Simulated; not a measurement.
## Geometry relaxation, with input and output: SnH3ClO2

- system: SnH3ClO2
- method: RKS PBE/def2-SVP

The input holds or restrains some coordinates. It belongs to a series of runs on one base structure; here: pulled along the bonds that form and break, towards end A. Figures and captions count atoms from 1; the log counts them from 0 in places.

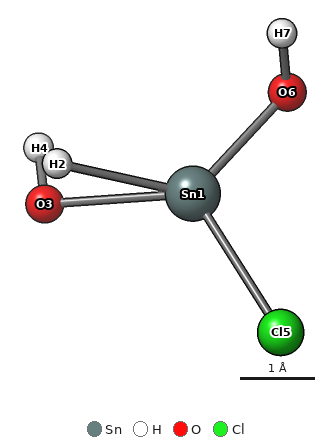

**Figure 1.** The input geometry (ball-and-stick view, seen at a tilt; atoms are numbered from 1 in the order of the input). Sticks mark near contacts.

**Input**
```yaml
crystal:
  periodic: [false, false, false]
  atoms:
    - { symbol: Sn, position_ang: [0.0, 0.0, 0.0] }
    - { symbol: H, position_ang: [1.0906, 0.0, 1.6043] }
    - { symbol: O, position_ang: [2.0665, 0.0, 0.6288] }
    - { symbol: H, position_ang: [2.3829, -0.9521, 0.5121] }
    - { symbol: Cl, position_ang: [-1.1351, 1.9666, -0.8025] }
    - { symbol: O, position_ang: [-0.9232, -1.5994, -0.6527] }
    - { symbol: H, position_ang: [-1.3778, -2.065, 0.1197] }
basis:
  gaussian: { orbitals: def2-SVP }
hamiltonian:
  xc: pbe
relax:
  f_tol: 0.15
  max_steps: 25
  restrain:
    - { distance: [1, 2], at: 2.21, k: 30.0 }
    - { distance: [0, 1], at: 1.74, k: 30.0 }
    - { distance: [0, 2], at: 1.96, k: 30.0 }
```

Hardware: 2 threads of Intel Xeon (Sapphire Rapids), 32 GiB of memory available, shared host.

Launched with:
```bash
dft run input.yaml --threads 2 --pin off --max-ram 3072MiB --backend cpu --events-out ev --progress --plain --runs-dir out
```

**Log**
```
The last accepted step is kept in [file] (removed where the run ends without a failure and the disk answers)
Engine: dft, x86_64-unknown-linux-gnu
Functional definition: PBE
  parameter kappa = 0.804
  parameter beta = 0.06672455060314922
  exchange = pbe_x(kappa = kappa, mu = beta*pi^2/3)
  correlation = pbe_c(beta = beta)
946 factors; their error is unknown
mean field evaluation 1: about -22467.9383 eV, gradient 7.9e1 eV
mean field evaluation 2: about -22334.9116 eV, gradient 2.2e2 eV
mean field evaluation 4: about -22477.0442 eV, gradient 2.7e1 eV
mean field evaluation 8: about -22479.5779 eV, gradient 8.9e-1 eV
mean field evaluation 16: about -22479.5569 eV, gradient 9.7e-4 eV
mean field -22479.55692320 eV, -826.1084797366 hartree, gradient 6.3e-5 eV, S^2 0.000000; 0 other end points of the search recorded, 0 dependent functions left out
the calculation of the forces begins
reference -22479.55696139 eV, -826.1084811401 hartree; 29, 29 occupied and 58, 58 virtual orbitals, 946 factors
relax step   1: F+E_penalty+E_count = -22479.55692320 eV  Δ(F+E_penalty+E_count) = +0.000e0 eV  max|allowed force component| = 1.991e0 eV/Å  E_restraint = 11.53693543 eV  max|allowed force component, restraints' pulls added| = 2.007e1 eV/Å  Δτ_max = 0.0000 Å  (29 SCF iters, accepted)
  distance H 1 - O 2 = 1.3798 Å
  distance Sn 0 - H 1 = 1.9399 Å
  distance Sn 0 - O 2 = 2.1600 Å
these checks for a lower state are left out or cut short: starts, cluster_reference, orbital_swaps, neighbouring_geometries, increment
946 factors; their error is unknown
mean field -22479.82266094 eV, -826.1182454185 hartree, gradient 1.4e-5 eV, S^2 0.000000; 0 other end points of the search recorded, 0 dependent functions left out
[... from here on the field's lines of each further geometry are left out, up to the last ...]
relax step   2: F+E_penalty+E_count = -22479.82266094 eV  Δ(F+E_penalty+E_count) = -2.657e-1 eV  max|allowed force component| = 1.328e0 eV/Å  E_restraint = 3.77948875 eV  max|allowed force component, restraints' pulls added| = 1.195e1 eV/Å  Δτ_max = 0.1947 Å  (37 SCF iters, accepted)
relax step   3: F+E_penalty+E_count = -22480.30732099 eV  Δ(F+E_penalty+E_count) = -4.847e-1 eV  max|allowed force component| = 1.319e0 eV/Å  E_restraint = 0.48081631 eV  max|allowed force component, restraints' pulls added| = 4.506e0 eV/Å  Δτ_max = 0.1948 Å  (36 SCF iters, accepted)
relax step   4: F+E_penalty+E_count = -22480.85510377 eV  Δ(F+E_penalty+E_count) = -5.478e-1 eV  max|allowed force component| = 1.210e0 eV/Å  E_restraint = 0.05605796 eV  max|allowed force component, restraints' pulls added| = 8.395e-1 eV/Å  Δτ_max = 0.1947 Å  (34 SCF iters, accepted)
relax step   5: F+E_penalty+E_count = -22480.89877202 eV  Δ(F+E_penalty+E_count) = -4.367e-2 eV  max|allowed force component| = 1.584e0 eV/Å  E_restraint = 0.04509682 eV  max|allowed force component, restraints' pulls added| = 1.453e0 eV/Å  Δτ_max = 0.1945 Å  (33 SCF iters, accepted)
relax step   6: F+E_penalty+E_count = -22480.96207442 eV  Δ(F+E_penalty+E_count) = -6.330e-2 eV  max|allowed force component| = 2.287e0 eV/Å  E_restraint = 0.04561609 eV  max|allowed force component, restraints' pulls added| = 2.224e0 eV/Å  Δτ_max = 0.1944 Å  (35 SCF iters, accepted)
relax step   7: F+E_penalty+E_count = -22481.07713096 eV  Δ(F+E_penalty+E_count) = -1.151e-1 eV  max|allowed force component| = 1.304e0 eV/Å  E_restraint = 0.04008608 eV  max|allowed force component, restraints' pulls added| = 7.392e-1 eV/Å  Δτ_max = 0.1741 Å  (32 SCF iters, accepted)
relax step   8: F+E_penalty+E_count = -22481.21991437 eV  Δ(F+E_penalty+E_count) = -1.428e-1 eV  max|allowed force component| = 1.257e0 eV/Å  E_restraint = 0.03480536 eV  max|allowed force component, restraints' pulls added| = 3.347e-1 eV/Å  Δτ_max = 0.1997 Å  (33 SCF iters, accepted)
relax step   9: F+E_penalty+E_count = -22481.25235438 eV  Δ(F+E_penalty+E_count) = -3.244e-2 eV  max|allowed force component| = 1.250e0 eV/Å  E_restraint = 0.03805858 eV  max|allowed force component, restraints' pulls added| = 3.126e-1 eV/Å  Δτ_max = 0.1136 Å  (29 SCF iters, accepted)
relax step  10: F+E_penalty+E_count = -22481.16065682 eV  Δ(F+E_penalty+E_count) = +9.170e-2 eV  max|allowed force component| = 2.781e0 eV/Å  E_restraint = 0.03806275 eV  max|allowed force component, restraints' pulls added| = 2.781e0 eV/Å  Δτ_max = 0.1936 Å  (33 SCF iters, rejected (line search))
relax step  11: F+E_penalty+E_count = -22481.27757101 eV  Δ(F+E_penalty+E_count) = -2.522e-2 eV  max|allowed force component| = 1.157e0 eV/Å  E_restraint = 0.03652193 eV  max|allowed force component, restraints' pulls added| = 2.524e-1 eV/Å  Δτ_max = 0.0968 Å  (29 SCF iters, accepted)
relax step  12: F+E_penalty+E_count = -22481.29388862 eV  Δ(F+E_penalty+E_count) = -1.632e-2 eV  max|allowed force component| = 1.097e0 eV/Å  E_restraint = 0.03568511 eV  max|allowed force component, restraints' pulls added| = 2.340e-1 eV/Å  Δτ_max = 0.1000 Å  (30 SCF iters, accepted)
relax step  13: F+E_penalty+E_count = -22481.31117112 eV  Δ(F+E_penalty+E_count) = -1.728e-2 eV  max|allowed force component| = 1.057e0 eV/Å  E_restraint = 0.03611343 eV  max|allowed force component, restraints' pulls added| = 6.377e-2 eV/Å  Δτ_max = 0.1275 Å  (29 SCF iters, accepted)
relax step  14: F+E_penalty+E_count = -22481.21485675 eV  Δ(F+E_penalty+E_count) = +9.631e-2 eV  max|allowed force component| = 2.220e0 eV/Å  E_restraint = 0.03706398 eV  max|allowed force component, restraints' pulls added| = 2.220e0 eV/Å  Δτ_max = 0.1953 Å  (34 SCF iters, rejected (line search))
relax step  15: F+E_penalty+E_count = -22481.31291620 eV  Δ(F+E_penalty+E_count) = -1.745e-3 eV  max|allowed force component| = 1.171e0 eV/Å  E_restraint = 0.03636538 eV  max|allowed force component, restraints' pulls added| = 2.472e-1 eV/Å  Δτ_max = 0.0953 Å  (29 SCF iters, accepted)
relax step  16: F+E_penalty+E_count = -22481.32231087 eV  Δ(F+E_penalty+E_count) = -9.395e-3 eV  max|allowed force component| = 1.089e0 eV/Å  E_restraint = 0.03675365 eV  max|allowed force component, restraints' pulls added| = 8.358e-2 eV/Å  Δτ_max = 0.0396 Å  (28 SCF iters, accepted)
relax step  17: F+E_penalty+E_count = -22481.30996589 eV  Δ(F+E_penalty+E_count) = +1.234e-2 eV  max|allowed force component| = 1.056e0 eV/Å  E_restraint = 0.03753331 eV  max|allowed force component, restraints' pulls added| = 1.056e0 eV/Å  Δτ_max = 0.1486 Å  (35 SCF iters, rejected (line search))
the calculation of the forces begins
reference -22481.32679589 eV, -826.1735213585 hartree; 29, 29 occupied and 58, 58 virtual orbitals, 946 factors
relax step  18: F+E_penalty+E_count = -22481.32675816 eV  Δ(F+E_penalty+E_count) = -4.447e-3 eV  max|allowed force component| = 1.048e0 eV/Å  E_restraint = 0.03543727 eV  max|allowed force component, restraints' pulls added| = 5.023e-2 eV/Å  Δτ_max = 0.0688 Å  (28 SCF iters, accepted)
  distance H 1 - O 2 = 2.2544 Å
  distance Sn 0 - H 1 = 1.7210 Å
  distance Sn 0 - O 2 = 1.9657 Å
946 factors; their error is unknown
mean field evaluation 160: about -22481.3540 eV, gradient 6.7e-2 eV
```

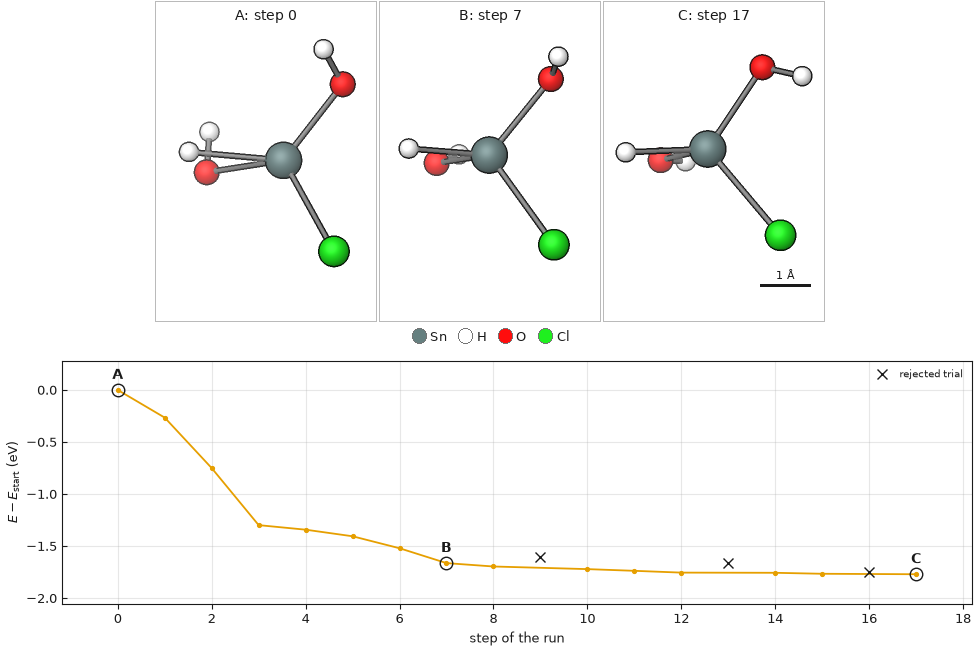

**Figure 2.** Frames of the restrained relaxation (ball-and-stick view, seen at a tilt) above the curves, on which the letters mark them (the first geometry is step 0 here and step 1 in the log).

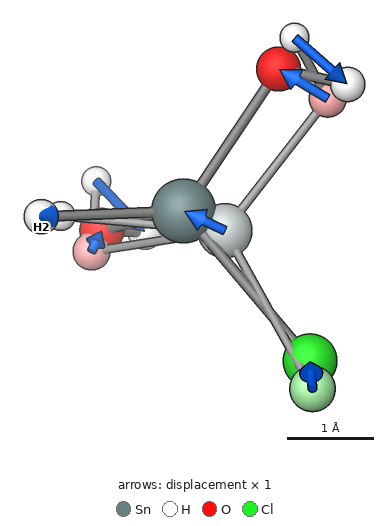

**Figure 3.** Start (faint) and end (solid) with the displacements as blue arrows, at true length (ball-and-stick view, seen at a tilt). The two geometries are laid on each other by the best rigid fit. After 17 geometry steps the energy has fallen by 1.770 eV. The largest force component goes from 2 to 1 eV/Å. The line search rejected the trial steps at points 9, 13, 16 (counted from 0) and went back. The atom that moves furthest after the best rigid fit is H4 (0.91 Å). By element the largest moves are H 0.91 Å, O 0.68 Å, Sn 0.54 Å, Cl 0.54 Å. Distances before and after: Sn1–H2 1.940 → 1.721 Å, Sn1–O3 2.160 → 1.966 Å, Sn1–O6 1.959 → 1.998 Å, O3–H4 1.010 → 0.977 Å. Among the angles that change: H2–Sn1–O3 38.9° → 75.1°, Sn1–O3–H4 105.4° → 119.5°, O3–Sn1–O6 123.2° → 112.6°. (Atoms are counted from 1 in the order of the input.)

```
mean field -22481.32675816 eV, -826.1735199718 hartree, gradient 1.0e-5 eV, S^2 0.000000; 1 other end points of the search recorded, 0 dependent functions left out
the calculation of the forces begins
reference -22481.32679589 eV, -826.1735213585 hartree; 29, 29 occupied and 58, 58 virtual orbitals, 946 factors
Total energy: -22481.32679589 eV, -826.1735213585 hartree
Atom 0 at     0.109832    -0.141130     0.517782 Å, force     0.036362     0.160110     0.531471 eV/Å
Atom 1 at     0.581424     0.236267     2.129314 Å, force    -1.048025     0.157111     0.415951 eV/Å
Atom 2 at     2.071943    -0.259356     0.512237 Å, force     1.025600    -0.282921    -0.909149 eV/Å
Atom 3 at     2.535783    -0.519128    -0.308042 Å, force     0.025702    -0.014422    -0.048823 eV/Å
Atom 4 at    -0.854705     1.524493    -0.878087 Å, force    -0.007385    -0.038295     0.017741 eV/Å
Atom 5 at    -0.763688    -1.852097    -0.031380 Å, force    -0.026559     0.031144     0.032169 eV/Å
Atom 6 at    -1.576689    -1.638948    -0.532124 Å, force    -0.005696    -0.012728    -0.039361 eV/Å
Dipole moment:    -0.169316    -0.090880    -0.107557 e Å
```

**Trajectory as extended XYZ (Å, eV, eV/Å), 18 frames, from step=1 to step=18**
```
7
Properties=species:S:1:pos:R:3:forces:R:3 step=1 energy=-22479.55692
Sn    0.0000    0.0000    0.0000   -1.7381   1.3482   1.9251
H     1.0906    0.0000    1.6043    0.9112  -0.1042  -0.9961
O     2.0665    0.0000    0.6288    1.2094  -0.9842   0.4816
H     2.3829   -0.9521    0.5121    0.0005   0.7951   0.3733
Cl   -1.1351    1.9666   -0.8025    0.0223   0.2703  -0.6081
O    -0.9232   -1.5994   -0.6527   -1.1152  -1.9910  -0.2003
H    -1.3778   -2.0650    0.1197    0.7099   0.6657  -0.9755
7
Properties=species:S:1:pos:R:3:forces:R:3 step=2 energy=-22479.82266
Sn    0.0545    0.0097    0.0997   -0.8746   0.4652   1.3276
H     0.9204    0.0041    1.6989   -0.9350   0.1702   0.0158
O     2.1441    0.0011    0.4606    0.7778  -0.9188  -0.8226
H     2.4019   -0.9655    0.5102   -0.0036   0.7527  -0.2473
Cl   -1.1277    1.9653   -0.8137    0.6252  -0.5776   0.0264
O    -0.9200   -1.6049   -0.6544    0.0352  -0.2922   0.1772
H    -1.3694   -2.0596    0.1084    0.3751   0.4005  -0.4771
7
Properties=species:S:1:pos:R:3:forces:R:3 step=3 energy=-22480.30732
Sn    0.1223    0.0103    0.1519   -0.4542   0.0637   0.5950
H     0.7587    0.0145    1.8070   -1.3189   0.1548   0.2673
O     2.1870   -0.0106    0.3047    0.2858  -0.2620  -1.1414
H     2.4020   -0.9559    0.4934    0.0015   0.2608  -0.2620
Cl   -1.0993    1.9360   -0.8033    0.8250  -0.8356   0.3630
O    -0.9032   -1.5937   -0.6480    0.3629   0.2731   0.5663
H    -1.3636   -2.0504    0.1040    0.2979   0.3452  -0.3881
7
Properties=species:S:1:pos:R:3:forces:R:3 step=4 energy=-22480.85510
Sn    0.1243   -0.0214    0.2164   -0.2957  -0.0650   0.7276
H     0.6073    0.0799    1.8820   -1.2099  -0.0019   0.4808
O     2.1106   -0.0041    0.1899    1.0529  -0.4325  -1.0931
H     2.3645   -0.9349    0.3943    0.0899   0.3372  -0.1851
Cl   -0.9388    1.8450   -0.7410    0.1431   0.0778  -0.0641
O    -0.8251   -1.5980   -0.6210    0.4839   0.3029  -0.1055
H    -1.3388   -2.0163    0.0891   -0.2643  -0.2185   0.2394
7
Properties=species:S:1:pos:R:3:forces:R:3 step=5 energy=-22480.89877
Sn    0.0837   -0.0288    0.2834   -0.2474   0.0894   0.4530
H     0.5497    0.0718    1.9349   -1.1736   0.0541   0.6434
O     2.0559    0.0386    0.2519    1.5842  -1.4604  -1.0502
H     2.3842   -0.9139    0.2020   -0.2237   1.2838  -0.1159
Cl   -0.8325    1.8695   -0.7805    0.0004  -0.0316  -0.0045
O    -0.7108   -1.6777   -0.5599   -0.9295  -0.3768   1.0568
H    -1.4262   -2.0094    0.0780    0.9896   0.4416  -0.9826
7
Properties=species:S:1:pos:R:3:forces:R:3 step=6 energy=-22480.96207
Sn    0.0759   -0.0279    0.3252   -0.1270   0.0927   0.5384
H     0.4893    0.1144    1.9878   -1.1715   0.1102   0.5662
O     2.0480    0.0089    0.3554    1.7989  -2.2867  -1.6083
H     2.3921   -0.9004    0.0082   -0.4509   1.9904   0.5048
Cl   -0.7998    1.8504   -0.8051   -0.0764   0.0070  -0.0622
O    -0.6522   -1.7124   -0.5006   -0.6683  -0.1157   0.6222
H    -1.4494   -1.9829    0.0387    0.6951   0.2021  -0.5610
7
Properties=species:S:1:pos:R:3:forces:R:3 step=7 energy=-22481.07713
Sn    0.0295    0.0343    0.3963    0.2403  -0.6440   0.4068
H     0.4920    0.2045    2.0397   -1.0309   0.2835   0.5149
O     1.9889   -0.1509    0.3912    1.3041  -0.4513  -0.6396
H     2.4880   -0.8335   -0.1114   -0.4196   0.3757  -0.1385
Cl   -0.7727    1.8673   -0.8331   -0.1489   0.1625  -0.1554
O    -0.6446   -1.6772   -0.3962   -0.2385  -0.2041  -0.0075
H    -1.4770   -2.0944   -0.0767    0.2934   0.4779   0.0192
7
Properties=species:S:1:pos:R:3:forces:R:3 step=8 energy=-22481.21991
Sn    0.1140   -0.0447    0.3705   -0.2993   0.0479   0.7876
H     0.4461    0.1672    2.0465   -1.0585   0.2312   0.3846
O     2.0626   -0.2187    0.5232    1.2565  -0.4908  -1.1081
H     2.5340   -0.6751   -0.2091   -0.0124   0.2274   0.0935
Cl   -0.8176    1.7414   -0.8675    0.0501   0.0737  -0.0768
O    -0.6714   -1.7033   -0.4056   -0.2558  -0.3045   0.0291
H    -1.5637   -1.9167   -0.0482    0.3195   0.2150  -0.1100
7
Properties=species:S:1:pos:R:3:forces:R:3 step=9 energy=-22481.25235
Sn    0.1135   -0.0738    0.4070   -0.1324   0.0437   0.5951
H     0.4705    0.1748    2.0715   -1.0472   0.2055   0.3934
O     2.0659   -0.2376    0.5303    1.2498  -0.4351  -1.1079
H     2.5588   -0.6163   -0.2327   -0.1078   0.1938   0.1531
Cl   -0.8254    1.6731   -0.8830    0.0314   0.1027  -0.0368
O    -0.6678   -1.7360   -0.3736   -0.3065  -0.1957   0.1445
H    -1.6117   -1.8341   -0.1097    0.3126   0.0851  -0.1414
7
Properties=species:S:1:pos:R:3:forces:R:3 step=10 energy=-22481.16066 accepted=F
Sn    0.1058   -0.1202    0.4374    0.0597   0.0501   0.5881
H     0.4908    0.2099    2.0844   -1.0421   0.1623   0.3770
O     2.0604   -0.2879    0.5404    1.7911  -0.4650  -1.9532
H     2.5879   -0.4899   -0.2951   -0.7002   0.2311   1.0511
Cl   -0.7831    1.6455   -0.8771   -0.0197  -0.0479  -0.0278
O    -0.6556   -1.8540   -0.2206   -2.7811   0.3443  -0.0616
H    -1.7023   -1.7534   -0.2597    2.6923  -0.2749   0.0264
7
Properties=species:S:1:pos:R:3:forces:R:3 step=11 energy=-22481.27757
Sn    0.1084   -0.0957    0.4269   -0.0476   0.0714   0.5670
H     0.4862    0.1725    2.0840   -1.0473   0.1987   0.3991
O     2.0639   -0.2458    0.5278    1.1573  -0.3475  -1.0241
H     2.5636   -0.5510   -0.2598   -0.0663   0.0948   0.0818
Cl   -0.7935    1.6548   -0.8928    0.0025   0.0287  -0.0097
O    -0.6737   -1.7865   -0.2912   -0.2508  -0.1119   0.0680
H    -1.6511   -1.7981   -0.1852    0.2524   0.0658  -0.0822
7
Properties=species:S:1:pos:R:3:forces:R:3 step=12 energy=-22481.29389
Sn    0.1083   -0.1118    0.4506   -0.0151   0.0745   0.5479
H     0.5108    0.1895    2.0968   -1.0477   0.1849   0.4018
O     2.0658   -0.2545    0.5254    1.0974  -0.3054  -0.9640
H     2.5612   -0.5183   -0.2774   -0.0301   0.0350   0.0250
Cl   -0.7911    1.6245   -0.8919   -0.0192   0.0075  -0.0071
O    -0.6861   -1.8188   -0.2170   -0.2192  -0.0559   0.0331
H    -1.6650   -1.7604   -0.2768    0.2340   0.0594  -0.0367
7
Properties=species:S:1:pos:R:3:forces:R:3 step=13 energy=-22481.31117
Sn    0.1064   -0.1294    0.4805    0.0073   0.1312   0.5097
H     0.5391    0.2154    2.1098   -1.0494   0.1665   0.4192
O     2.0662   -0.2586    0.5199    1.0567  -0.2938  -0.9351
H     2.5443   -0.5070   -0.2967    0.0124  -0.0002  -0.0112
Cl   -0.8008    1.5926   -0.8845   -0.0214  -0.0599   0.0190
O    -0.7107   -1.8502   -0.1267    0.0329   0.0136   0.0622
H    -1.6406   -1.7126   -0.3925   -0.0385   0.0426  -0.0638
7
Properties=species:S:1:pos:R:3:forces:R:3 step=14 energy=-22481.21486 accepted=F
Sn    0.1137   -0.1475    0.5150    0.0202   0.1374   0.6184
H     0.5801    0.2348    2.1281   -1.0479   0.1601   0.4079
O     2.0764   -0.2572    0.5130    1.0822  -0.2935  -1.0217
H     2.5374   -0.4957   -0.3178    0.0034  -0.0028   0.0417
Cl   -0.8360    1.5308   -0.8777   -0.0164  -0.0841   0.0079
O    -0.7632   -1.8794    0.0174   -2.2202   0.7429  -1.5452
H    -1.6045   -1.6358   -0.5683    2.1789  -0.6600   1.4910
7
Properties=species:S:1:pos:R:3:forces:R:3 step=15 energy=-22481.31292
Sn    0.1348   -0.1301    0.4763   -0.1480   0.0173   0.6859
H     0.5549    0.1858    2.1157   -1.0260   0.1908   0.3801
O     2.0959   -0.2489    0.5273    1.1708  -0.3404  -1.1374
H     2.5884   -0.4958   -0.2866   -0.0921   0.0525   0.1445
Cl   -0.8597    1.5186   -0.8964   -0.0164   0.1227  -0.0747
O    -0.7641   -1.8241   -0.0755    0.2472  -0.1860   0.1186
H    -1.6463   -1.6554   -0.4511   -0.1355   0.1432  -0.1170
7
Properties=species:S:1:pos:R:3:forces:R:3 step=16 energy=-22481.32231
Sn    0.1244   -0.1322    0.4970   -0.0499   0.0590   0.5969
H     0.5684    0.2077    2.1250   -1.0359   0.1794   0.3940
O     2.0861   -0.2554    0.5220    1.0889  -0.3042  -1.0166
H     2.5661   -0.5065   -0.2948   -0.0377   0.0189   0.0471
Cl   -0.8609    1.5151   -0.8918   -0.0150   0.0752  -0.0348
O    -0.7569   -1.8326   -0.0658   -0.0234  -0.0836   0.0306
H    -1.6232   -1.6460   -0.4819    0.0731   0.0552  -0.0173
7
Properties=species:S:1:pos:R:3:forces:R:3 step=17 energy=-22481.30997 accepted=F
Sn    0.1131   -0.1372    0.5302    0.0568   0.1292   0.6121
H     0.5991    0.2394    2.1386   -1.0434   0.1694   0.3969
O     2.0757   -0.2644    0.5089    1.0350  -0.2705  -0.9444
H     2.5356   -0.5256   -0.3139    0.0052  -0.0100  -0.0251
Cl   -0.8842    1.4967   -0.8755   -0.0011  -0.0002  -0.0101
O    -0.7899   -1.8458    0.0256   -1.0563   0.3149  -0.8556
H    -1.5455   -1.6130   -0.6041    1.0038  -0.3328   0.8261
7
Properties=species:S:1:pos:R:3:forces:R:3 step=18 energy=-22481.32676
Sn    0.1098   -0.1411    0.5178    0.0364   0.1601   0.5315
H     0.5814    0.2363    2.1293   -1.0480   0.1571   0.4160
O     2.0719   -0.2594    0.5122    1.0256  -0.2829  -0.9091
H     2.5358   -0.5191   -0.3080    0.0257  -0.0144  -0.0488
Cl   -0.8547    1.5245   -0.8781   -0.0074  -0.0383   0.0177
O    -0.7637   -1.8521   -0.0314   -0.0266   0.0311   0.0322
H    -1.5767   -1.6389   -0.5321   -0.0057  -0.0127  -0.0394
```

**Results in brief**

- outcome: converged under the restraints of the input
- total energy: −22481.3268 eV
- mean-field energy: −22481.3268 eV
- largest force (length of the vector) at the end, held atoms and coordinates included: 1.399 eV/Å
- wall time: 26 s (CPU time 39 s)
- peak memory: 0.16 GiB
